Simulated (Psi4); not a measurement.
# BLYP/def2-SVP run of CrCl2O2 (SMILES [O]=[Cr](=[O])([Cl])[Cl])

Aim: the vertical singlet–triplet gap of CrCl2O2 at BLYP/def2-SVP, from 2 runs. The job is set up through a Python script.

Program for the calculation: Psi4 1.11.

2 further runs of the same task are left out: 2 that didn't finish.

### Step 1. The molecule

CrCl2O2 has 5 atoms, charge 0, and is taken as a singlet. SMILES: `[O]=[Cr](=[O])([Cl])[Cl]`. The shape is that of a PBE0-D4/def2-TZVP optimisation.

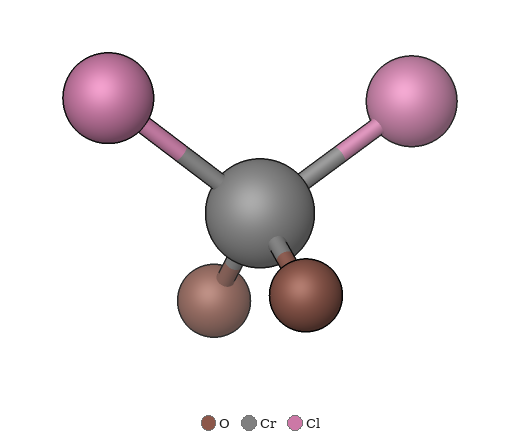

Viewed from a chosen angle; oxygen brown, chromium grey, chlorine pink.

### Step 2. Energy and forces at BLYP/def2-SVP

job.py

```python
import psi4

psi4.set_memory('2200 MB')
psi4.set_num_threads(1)
psi4.core.set_output_file('run.log', False)

m = psi4.geometry("""
O      0.70783471    -0.08210860     2.95742139
Cr     0.14866475    -0.13657051     0.10937735
O      1.77343238    -2.19718457    -1.13204043
Cl    -3.69662555    -0.97683723    -0.45801292
Cl     1.06667481     3.39270090    -1.47676427
units au
symmetry c1
""")

psi4.set_options({
    'basis': 'def2-SVP',
    'puream': True,
    'e_convergence': 1e-09,
    'd_convergence': 1e-08,
    'scf_type': 'pk',
    'dft_radial_points': 99,
    'dft_spherical_points': 590,
})

E, wfn = psi4.gradient("BLYP", return_wfn=True)
psi4.oeprop(wfn, "MAYER_INDICES", "WIBERG_LOWDIN_INDICES", "MULLIKEN_CHARGES", title="BLYP")
print('gradient / Eh bohr^-1')
print(E.np.round(6))
print(f'energy = {wfn.energy():.10f} Eh')
```

Started as:

```
$ python job.py
```

run.log:

```text
[...]
  Running in c1 symmetry.
[...]
  Nuclear repulsion =  491.551495082629458
[...]
  Multiplicity = 1
[...]
  Nalpha       = 37
  Nbeta        = 37
[...]
    Number of basis functions: 95
[...]
   @RKS iter   1: -2105.89809416147136    8.70353e+00   4.72723e-02 ADIIS/DIIS
[...]
   @RKS iter  21: -2114.95309690523209    9.09495e-13   7.82079e-09 DIIS
[...]
  @RKS Final Energy: -2114.95309690523209
   => Energetics <=
    Nuclear Repulsion Energy =            491.5514950826294580
    One-Electron Energy =               -3890.8054797516274448
    Two-Electron Energy =                1406.4485163356871453
    DFT Exchange-Correlation Energy =    -122.1476285719212882
    Empirical Dispersion Energy =           0.0000000000000000
    VV10 Nonlocal Energy =                  0.0000000000000000
    Total Energy =                      -2114.9530969052320870
[...]
 Multipole Moments:
 ------------------------------------------------------------------------------------
     Multipole            Electronic (a.u.)      Nuclear  (a.u.)        Total (a.u.)
 ------------------------------------------------------------------------------------
 L = 1.  Multiply by 2.5417464519 to convert [e a0] to [Debye]
 Dipole X            :         -0.3380724            0.1377881           -0.2002843
 Dipole Y            :          0.3105364           -0.1265672            0.1839692
 Dipole Z            :         -0.2486705            0.1013534           -0.1473171
 Magnitude           :                                                    0.3092908
[...]
  -Total Gradient:
     Atom            X                  Y                   Z
    ------   -----------------  -----------------  -----------------
       1       -0.007638536356    -0.000542569050    -0.038042726879
       2        0.017555636148    -0.016126804496     0.012927948232
       3       -0.021810408930     0.027591949523     0.016366960501
       4        0.016060071870     0.003852799353     0.002191920415
       5       -0.004207560305    -0.014737893233     0.006525881923
[...]
  Mulliken Charges: (a.u.)
   Center  Symbol    Alpha    Beta     Spin     Total
       1     O     4.11752  4.11752  0.00000 -0.23505
       2    CR    11.72383 11.72383  0.00000  0.55234
       3     O     4.11753  4.11753  0.00000 -0.23505
       4    CL     8.52056  8.52056  0.00000 -0.04112
       5    CL     8.52056  8.52056  0.00000 -0.04112
   Total alpha = 37.00000, Total beta = 37.00000, Total charge = -0.00000
  Mayer Bond Indices:
[...]
```

The script printed:

```text
gradient / Eh bohr^-1
[[-0.007639 -0.000543 -0.038043]
 [ 0.017556 -0.016127  0.012928]
 [-0.02181   0.027592  0.016367]
 [ 0.01606   0.003853  0.002192]
 [-0.004208 -0.014738  0.006526]]
energy = -2114.9530969052 Eh
```

Run time: 28 s. Hardware: 1 thread of Intel Xeon Platinum 8259CL at 2.50GHz (Skylake/Cascade Lake), shared host; peak memory 0.93 GiB.

### Step 3. The triplet, same level

cl2cro2.xyz

```xyz
5
Cl2CrO2
O      0.374570    -0.043450     1.565000
Cr     0.078670    -0.072270     0.057880
O      0.938460    -1.162700    -0.599050
Cl    -1.956170    -0.516920    -0.242370
Cl     0.564460     1.795340    -0.781470
```

cl2cro2.py

```python
import psi4

psi4.set_memory('2200 MB')
psi4.set_num_threads(1)
psi4.core.set_output_file('psi4.out', False)

with open('cl2cro2.xyz') as f:
    atoms = ''.join(f.readlines()[2:])
geom = psi4.geometry('0 3\n' + atoms + 'symmetry c1\nno_reorient\nno_com')

psi4.set_options({
    'basis': 'def2-SVP',
    'reference': 'uks',
    'puream': True,
    'e_convergence': 1e-09,
    'd_convergence': 1e-08,
    'scf_type': 'pk',
    'dft_radial_points': 99,
    'dft_spherical_points': 590,
    'maxiter': 100,
})

e, wfn = psi4.gradient("blyp", return_wfn=True)
psi4.oeprop(wfn, "QUADRUPOLE", "MAYER_INDICES", "WIBERG_LOWDIN_INDICES")
print('gradient / Eh bohr^-1')
print(e.np.round(6))
print(f'energy = {wfn.energy():.10f} Eh')
for k, v in sorted(psi4.core.scalar_variables().items()):
    print(f'{k:45s} {v:18.10f}')
```

Started as:

```
$ python cl2cro2.py
```

psi4.out:

```text
[...]
  Running in c1 symmetry.
[...]
  Nuclear repulsion =  491.551494877861444
[...]
  Multiplicity = 3
[...]
  Nalpha       = 38
  Nbeta        = 36
[...]
    Number of basis functions: 95
[...]
   @UKS iter   1: -2106.53818530578837    8.06344e+00   4.64438e-02 DIIS/ADIIS
[...]
   @UKS iter  26: -2114.86363014855078   -2.27374e-12   7.01299e-09 DIIS
[...]
   @S^2 Observed:                2.004711311E+00
[...]
  @UKS Final Energy: -2114.86363014855078
   => Energetics <=
    Nuclear Repulsion Energy =            491.5514948778614439
    One-Electron Energy =               -3891.6517136119255156
    Two-Electron Energy =                1407.4528672055325842
    DFT Exchange-Correlation Energy =    -122.2162786200190681
    Empirical Dispersion Energy =           0.0000000000000000
    VV10 Nonlocal Energy =                  0.0000000000000000
    Total Energy =                      -2114.8636301485507829
[...]
  -Total Gradient:
     Atom            X                  Y                   Z
    ------   -----------------  -----------------  -----------------
       1       -0.011713259703    -0.007619124974    -0.087442914642
       2        0.029694166392    -0.027277630558     0.021853747004
       3       -0.046179121902     0.060797083739     0.044845927029
       4        0.033874566629     0.005226212307     0.006124116145
       5       -0.005715785471    -0.031090311031     0.014590112000
[...]
 Multipole Moments:
 ------------------------------------------------------------------------------------
     Multipole            Electronic (a.u.)      Nuclear  (a.u.)        Total (a.u.)
 ------------------------------------------------------------------------------------
 L = 1.  Multiply by 2.5417464519 to convert [e a0] to [Debye]
 Dipole X            :         21.1716762          -21.2910718           -0.1193956
 Dipole Y            :        -19.4479723           19.5576449            0.1096727
 Dipole Z            :         15.5752828          -15.6631084           -0.0878256
 Magnitude           :                                                    0.1843821
 L = 2.  Multiply by 1.3450342976 to convert [e a0^2] to [Debye ang]
 Quadrupole XX       :       -318.6461155          281.3473740          -37.2987415
 Quadrupole XY       :        -90.4185759           90.7837730            0.3651971
[...]
```

The script printed:

```text
gradient / Eh bohr^-1
[[-0.011713 -0.007619 -0.087443]
 [ 0.029694 -0.027278  0.021854]
 [-0.046179  0.060797  0.044846]
 [ 0.033875  0.005226  0.006124]
 [-0.005716 -0.03109   0.01459 ]]
energy = -2114.8636301486 Eh
CURRENT ENERGY                                  -2114.8636301486
CURRENT REFERENCE ENERGY                        -2114.8636301486
DD SOLVATION ENERGY                                 0.0000000000
DFT FUNCTIONAL TOTAL ENERGY                     -2114.8636301486
DFT TOTAL ENERGY                                -2114.8636301486
DFT VV10 ENERGY                                     0.0000000000
DFT XC ENERGY                                    -122.2162786200
GRID ELECTRONS ALPHA                               37.9999999172
GRID ELECTRONS BETA                                35.9999999648
GRID ELECTRONS TOTAL                               73.9999998819
NUCLEAR REPULSION ENERGY                          491.5514948779
ONE-ELECTRON ENERGY                             -3891.6517136119
PCM POLARIZATION ENERGY                             0.0000000000
PE ENERGY                                           0.0000000000
SCF ITERATION ENERGY                            -2114.8636301486
SCF ITERATIONS                                     26.0000000000
SCF TOTAL ENERGY                                -2114.8636301486
TWO-ELECTRON ENERGY                              1407.4528672055
XC GRID RADIAL POINTS                              99.0000000000
XC GRID SPHERICAL POINTS                          590.0000000000
XC GRID TOTAL POINTS                           280826.0000000000
```

It took 43 s on 1 thread of Intel Xeon Platinum 8259CL at 2.50GHz (Skylake/Cascade Lake), shared host; peak memory 0.93 GiB.

### Step 4. What came out

Level: BLYP/def2-SVP.

| quantity | value |
| --- | --- |
| singlet: total energy | -2114.95310 Eh |
| singlet: dipole moment | 0.79 D |
| singlet: HOMO energy | -7.97 eV |
| singlet: LUMO energy | -5.42 eV |
| singlet: HOMO–LUMO gap | 2.55 eV |
| singlet: largest force on an atom | 1.995 eV/Å |
| triplet: total energy | -2114.86363 Eh |
| triplet: dipole moment | 0.47 D |
| triplet: HOMO energy (highest over α and β) | -5.36 eV |
| triplet: ⟨S²⟩ | 2.005 |
| triplet: largest force on an atom | 4.554 eV/Å |
| vertical energy of the triplet above the singlet | 2.435 eV |

At this shape the triplet lies 2.43 eV (56 kcal/mol) above the singlet. The largest force (singlet) is 2.00 eV/Å: the shape isn't a stationary point for this species at this level. Mulliken charges (singlet) run from -0.24 on O1 to +0.55 on Cr2; they depend strongly on the basis.
